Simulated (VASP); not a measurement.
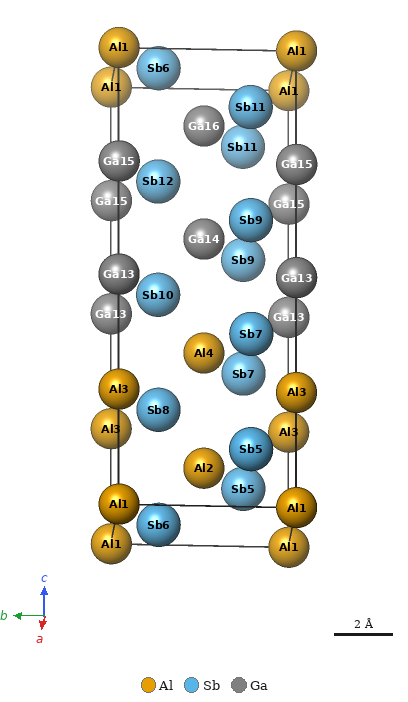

Figure 1. The input geometry (spheres-only view of the cell of the calculation, seen at an oblique angle; atoms are numbered from 1 in the order of the input). An atom can appear more than once, as a periodic image.

## Run report: AlGaSb$_{2}$, potential calculation (part 1 of 2)

AlGaSb$_{2}$ (interface cell, 16 atoms in the cell), computed with Kohn-Sham DFT of a periodic cell, LDA, VASP PAW LDA potentials, recommended, no spin polarisation (VASP 6.6.1).

### INCAR
```
  ALGO = Normal
  EDIFF = 1E-7
  ENCUT = 220
  ISIF = 2
  ISMEAR = 0
  KPAR = 2
  LASPH = T
  LCHARG = T
  LREAL = F
  LVHAR = T
  LWAVE = F
  NELM = 100
  PREC = Accurate
  SIGMA = 0.05
```

### KPOINTS
```
k-points
0
Gamma
  3 2 1
```

### POSCAR
```
AlGaSb2                                 
1.0
    4.3565735925      0.0000000000      0.0000000000
    0.0000000000      6.1611254600      0.0000000000
    0.0000000000      0.0000000000     16.6723806788
  Al              Sb              Ga            
     4     8     4
Direct
     0.0000000000000000    0.9965158856671434    0.0003821506872705
     0.5000000000000000    0.4970042163853936    0.1262030993094035
     0.0000000000000000    0.9972442722877561    0.2523631067752262
     0.5000000000000000    0.4968741736009605    0.3785166004936107
     0.0000000000000000    0.2529203604322815    0.1263768814592383
     0.5000000000000000    0.7520654131237440    0.0002189381707742
     0.0000000000000000    0.2515893621981909    0.3787605515473484
     0.5000000000000000    0.7527486943000309    0.2521572682705172
     0.0000000000000000    0.2537798064889336    0.6278438976564218
     0.5000000000000000    0.7546975078106992    0.5040663012311883
     0.0000000000000000    0.2551467807162494    0.8755234428199619
     0.5000000000000000    0.7539522087143012    0.7521371169208821
     0.0000000000000000    0.9967179541020695    0.5039952372493215
     0.5000000000000000    0.4962970745587270    0.6281028732059409
     0.0000000000000000    0.9960845630328586    0.7518706994232136
     0.5000000000000000    0.4963617265806605    0.8756418199796865
```

Launch command:
```bash
cat potpaw_LDA.64/Al/POTCAR potpaw_LDA.64/Sb/POTCAR potpaw_LDA.64/Ga_d/POTCAR > POTCAR
mpirun -np 8 vasp_std > vasp.out
```

### OSZICAR
```
N       E                     dE             d eps       ncg     rms          rms(c)
DAV:   1     0.499269770170E+03    0.49927E+03   -0.26455E+04   536   0.886E+02
DAV:   2    -0.168173202667E+02   -0.51609E+03   -0.49921E+03   632   0.262E+02
DAV:   3    -0.689877512338E+02   -0.52170E+02   -0.51194E+02   576   0.828E+01
DAV:   4    -0.713473397243E+02   -0.23596E+01   -0.23308E+01   680   0.202E+01
DAV:   5    -0.713977402803E+02   -0.50401E-01   -0.50318E-01   640   0.264E+00    0.109E+01
DAV:   6    -0.703564622665E+02    0.10413E+01   -0.12603E+00   712   0.767E+00    0.651E+00
DAV:   7    -0.700087713876E+02    0.34769E+00   -0.12446E+00   560   0.385E+00    0.916E-01
DAV:   8    -0.700032702367E+02    0.55012E-02   -0.10471E-01   608   0.214E+00    0.577E-01
DAV:   9    -0.700032272174E+02    0.43019E-04   -0.21764E-02   600   0.662E-01    0.258E-01
DAV:  10    -0.700026708036E+02    0.55641E-03   -0.18837E-03   624   0.391E-01    0.569E-02
DAV:  11    -0.700027219727E+02   -0.51169E-04   -0.26684E-04   624   0.768E-02    0.354E-02
DAV:  12    -0.700027395726E+02   -0.17600E-04   -0.25545E-05   640   0.529E-02    0.152E-02
DAV:  13    -0.700027399722E+02   -0.39952E-06   -0.87308E-06   632   0.260E-02    0.241E-03
DAV:  14    -0.700027402704E+02   -0.29826E-06   -0.18014E-06   664   0.714E-03    0.256E-03
DAV:  15    -0.700027402637E+02    0.67321E-08   -0.19740E-07   416   0.309E-03
   1 F= -.70002740E+02 E0= -.70002740E+02  d E =-.274947E-06
```

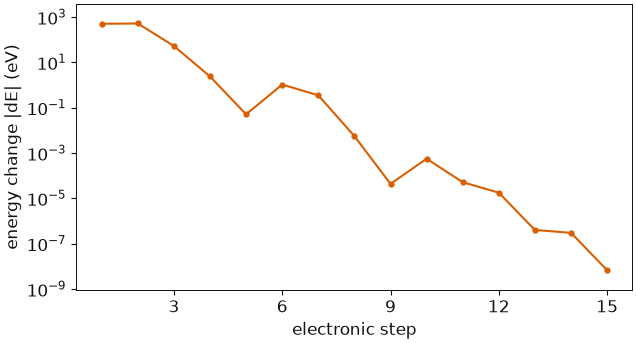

Figure 2. Convergence of the self-consistent field: energy change |dE| against the electronic step. It takes 15 electronic steps. The density is held fixed in the first few steps, and dE rises again when its update begins.

### Parts of OUTCAR
```
EDIFF = 1E-7
   ENCUT = 220
   ISIF = 2
   ISMEAR = 0
   LASPH = T
   LREAL = F
   NELM = 100
   PREC = Accurate

 ion  position               nearest neighbor table
   1  0.000  0.997  0.000-  11 2.62   5 2.63   6 2.65   6 2.65
   2  0.500  0.497  0.126-   6 2.62   8 2.63   5 2.65   5 2.65
   3  0.000  0.997  0.252-   5 2.63   7 2.63   8 2.65   8 2.65
   4  0.500  0.497  0.379-  10 2.63   8 2.63   7 2.65   7 2.65
   5  0.000  0.253  0.126-   3 2.63   1 2.63   2 2.65   2 2.65
   6  0.500  0.752  0.000-  16 2.61   2 2.62   1 2.65   1 2.65
   7  0.000  0.252  0.379-  13 2.61   3 2.63   4 2.65   4 2.65
   8  0.500  0.753  0.252-   2 2.63   4 2.63   3 2.65   3 2.65
   9  0.000  0.254  0.628-  13 2.60  15 2.61  14 2.64  14 2.64
  10  0.500  0.755  0.504-  14 2.61   4 2.63  13 2.64  13 2.64
  11  0.000  0.255  0.876-  15 2.61   1 2.62  16 2.64  16 2.64
  12  0.500  0.754  0.752-  16 2.60  14 2.61  15 2.64  15 2.64
  13  0.000  0.997  0.504-   9 2.60   7 2.61  10 2.64  10 2.64
  14  0.500  0.496  0.628-  12 2.61  10 2.61   9 2.64   9 2.64
  15  0.000  0.996  0.752-   9 2.61  11 2.61  12 2.64  12 2.64
  16  0.500  0.496  0.876-  12 2.60   6 2.61  11 2.64  11 2.64

  LATTYP: Found a simple orthorhombic cell.
 ALAT       =     4.3565735925
 B/A-ratio  =     1.4142135624
 C/A-ratio  =     3.8269480189

  Lattice vectors:

 A1 = (   4.3565735925,   0.0000000000,   0.0000000000)
 A2 = (   0.0000000000,   6.1611254600,   0.0000000000)
 A3 = (   0.0000000000,   0.0000000000,  16.6723806788)

Analysis of symmetry for initial positions (statically):
=====================================================================
 Subroutine PRICEL returns:
 Original cell was already a primitive cell.

 Routine SETGRP: Setting up the symmetry group for a
 simple orthorhombic supercell.

 Subroutine GETGRP returns: Found  2 space group operations
 (whereof  2 operations were pure point group operations)
 out of a pool of  8 trial point group operations.

The static configuration has the point symmetry C_1h.

Analysis of symmetry for dynamics (positions and initial velocities):
=====================================================================
 Subroutine PRICEL returns:
 Original cell was already a primitive cell.

 Routine SETGRP: Setting up the symmetry group for a
 simple orthorhombic supercell.

 Subroutine GETGRP returns: Found  2 space group operations
 (whereof  2 operations were pure point group operations)
 out of a pool of  8 trial point group operations.

The dynamic configuration has the point symmetry C_1h.

 Subroutine INISYM returns: Found  2 space group operations
 (whereof  2 operations are pure point group operations),
 and found     1 'primitive' translations

----------------------------------------------------------------------------------------

                                     Primitive cell

  volume of cell :     447.5100

  direct lattice vectors                    reciprocal lattice vectors
     4.356573593  0.000000000  0.000000000     0.229538186  0.000000000  0.000000000
     0.000000000  6.161125460  0.000000000     0.000000000  0.162308008  0.000000000
     0.000000000  0.000000000 16.672380679     0.000000000  0.000000000  0.059979437

  length of vectors
     4.356573593  6.161125460 16.672380679     0.229538186  0.162308008  0.059979437

  position of ions in fractional coordinates (direct lattice)
     0.000000000  0.996515886  0.000382151
     0.500000000  0.497004216  0.126203099
     0.000000000  0.997244272  0.252363107
     0.500000000  0.496874174  0.378516600
     0.000000000  0.252920360  0.126376881
     0.500000000  0.752065413  0.000218938
     0.000000000  0.251589362  0.378760552
     0.500000000  0.752748694  0.252157268
     0.000000000  0.253779806  0.627843898
     0.500000000  0.754697508  0.504066301
     0.000000000  0.255146781  0.875523443
     0.500000000  0.753952209  0.752137117
     0.000000000  0.996717954  0.503995237
     0.500000000  0.496297075  0.628102873
     0.000000000  0.996084563  0.751870699
     0.500000000  0.496361727  0.875641820

  ion indices of the primitive-cell ions
   primitive index   ion index
                 1           1
                 2           2
                 3           3
                 4           4
                 5           5
                 6           6
                 7           7
                 8           8
                 9           9
                10          10
                11          11
                12          12
                13          13
                14          14
                15          15
                16          16

----------------------------------------------------------------------------------------

 KPOINTS: k-points

Automatic generation of k-mesh.
 Grid dimensions read from file:
 generate k-points for:    3    2    1

 Generating k-lattice:

  Cartesian coordinates                     Fractional coordinates (reciprocal lattice)
     0.076512729  0.000000000  0.000000000     0.333333333  0.000000000  0.000000000
     0.000000000  0.081154004  0.000000000     0.000000000  0.500000000  0.000000000
     0.000000000  0.000000000  0.059979437     0.000000000  0.000000000  1.000000000

  Length of vectors
     0.076512729  0.081154004  0.059979437

  Shift w.r.t. Gamma in fractional coordinates (k-lattice)
     0.000000000  0.000000000  0.000000000

 Subroutine IBZKPT returns following result:
 ===========================================

 Found      4 irreducible k-points:

 Following reciprocal coordinates:
            Coordinates               Weight
  0.000000  0.000000  0.000000      1.000000
  0.333333  0.000000  0.000000      2.000000
  0.000000  0.500000  0.000000      1.000000
  0.333333  0.500000  0.000000      2.000000
   k-points           NKPTS =      4   k-points in BZ     NKDIM =      4   number of bands    NBANDS=     64
   number of dos      NEDOS =    301   number of ions     NIONS =     16
   total plane-waves  NPLWV =  60480
   dimension x,y,z NGX =    24 NGY =   30 NGZ =   84
   dimension x,y,z NGXF=    48 NGYF=   60 NGZF=  168
   ions per type =               4   8   4
   NGX,Y,Z   is equivalent  to a cutoff of   9.16,  8.09,  8.38 a.u.
   NGXF,Y,Z  is equivalent  to a cutoff of  18.32, 16.19, 16.75 a.u.
 SYSTEM =  unknown system
   PREC   = accura    normal or accurate (medium, high low for compatibility)
   ISTART =      0    job   : 0-new  1-cont  2-samecut
   ICHARG =      2    charge: 1-file 2-atom 10-const
   ISPIN  =      1    spin polarized calculation?
   LNONCOLLINEAR =      F non collinear calculations
   LSORBIT =      F    spin-orbit coupling
   LASPH  =      T    aspherical Exc in radial PAW
   ENCUT  =  220.0 eV  16.17 Ry    4.02 a.u.   5.27  7.45 20.16*2*pi/ulx,y,z
   NELM   =    100;   NELMIN=  2; NELMDL= -5     # of ELM steps
   EDIFF  = 0.1E-06   stopping-criterion for ELM
   LREAL  =      F    real-space projection
   EDIFFG = 0.1E-05   stopping-criterion for IOM
   NSW    =      0    number of steps for IOM
   IBRION =     -1    ionic relax: 0-MD 1-quasi-New 2-CG
   NFREE  =      0    steps in history (QN), initial steepest desc. (CG)
   ISIF   =      2    stress and relaxation
   ISYM   =      2    0-nonsym 1-usesym 2-fastsym
   POTIM  = 0.5000    time-step for ionic-motion
   TEBEG  =    0.0;   TEEND  =   0.0 temperature during run
   PSTRESS=    0.0 pullay stress
   NELECT =     104.0000    total number of electrons
   NUPDOWN=      -1.0000    fix difference up-down
   EMIN   =  10.00;   EMAX   =-10.00  energy-range for DOS
   EFERMI =   0.00;   METHOD = LEGACY
   ISMEAR =     0;   SIGMA  =   0.05  broadening in eV -4-tet -1-fermi 0-gaus
   EFERMI_NEDOS =   21; number of points for ismear=-14 and -15
   IALGO  =     38    algorithm
   IMIX   =      4    mixing-type and parameters
     AMIX     =   0.40;   BMIX     =  1.00
     AMIX_MAG =   1.60;   BMIX_MAG =  1.00
  volume/ion in A,a.u.               =      27.97       188.75
  Fermi-wavevector in a.u.,A,eV,Ry     =   1.006511  1.902029 13.783568  1.013064
  Thomas-Fermi vector in A             =   2.139258
   LORBIT       =      0    0 simple, 1 ext, 2 COOP (PROOUT), +10 PAW based schemes
   GGA     = CA    functional components
   LHFCALC =     F    Hartree Fock is set to
   AEXX    =    0.0000 exact exchange contribution
   IVDW    =     0    specifies the selected vdW correction
   LEPSILON=     F    determine dielectric tensor
   LRPA    =     F    only Hartree local field effects (RPA)
 non-spin polarized calculation
 Gauss-broadening in eV      SIGMA  =   0.05
  energy-cutoff  :      220.00
  volume of cell :      447.51
 maximum number of plane-waves:      3346
 NGX is ok and might be reduce to    24
   NGX = 11   NGY = 15   NGZ = 41

 number of electron     104.0000070 magnetization

 Free energy of the ion-electron system (eV)
  ---------------------------------------------------
  ext. energy  EPLUGINS =         0.00000000
  ---------------------------------------------------
  free energy    TOTEN  =       -70.00274026 eV

  energy without entropy =      -70.00273999  energy(sigma->0) =      -70.00274013

 E-fermi :   5.3842     XC(G=0):  -9.2441     alpha+bet :-10.5609

 val. band max:        5.2225306412   @ k =   0.0000   0.0000   0.0000
 cond. band min:       5.5504890881   @ k =   0.0000   0.5000   0.0000
 fundamental gap:      0.3279584469
 Fermi energy:         5.3841960973
```

The VASP run behind this (16 atoms in its input) took 6 s (wall time) on 8 MPI ranks of Intel Xeon Platinum 8559C (Emerald Rapids). The host was shared with other jobs.
